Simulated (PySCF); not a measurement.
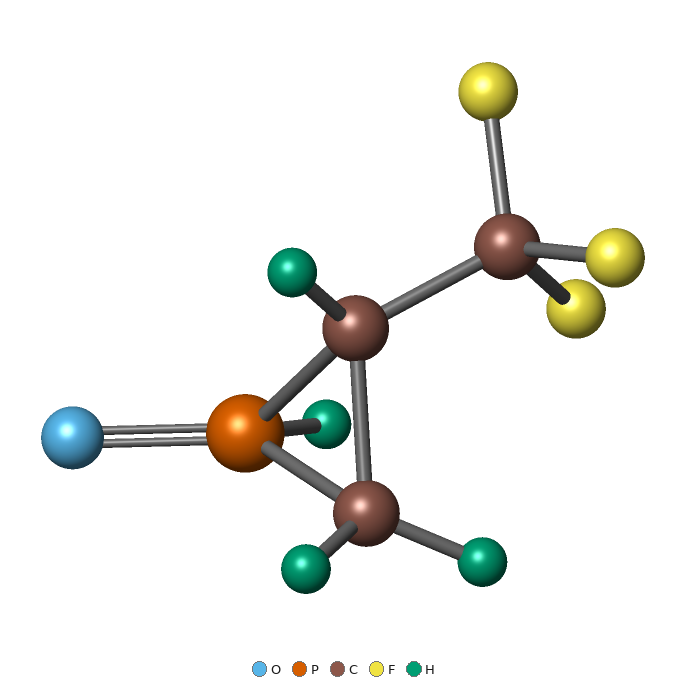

Source: calculation with PySCF.

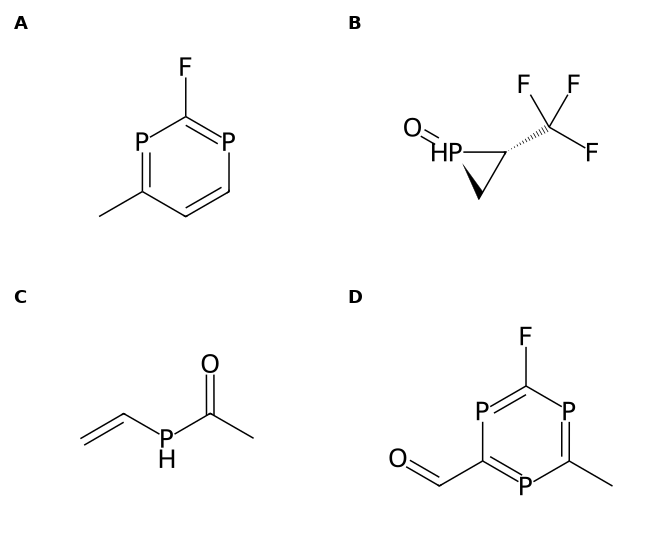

**Which structural formula matches the 3D model?**

B, `O=[P@@H]1C[C@H]1C(F)(F)F`.

Run times: 4 timed runs behind this (inputs of 12 to 14 atoms) needed 26 s to 1.8 min of wall time each, on one thread (processor not recorded).
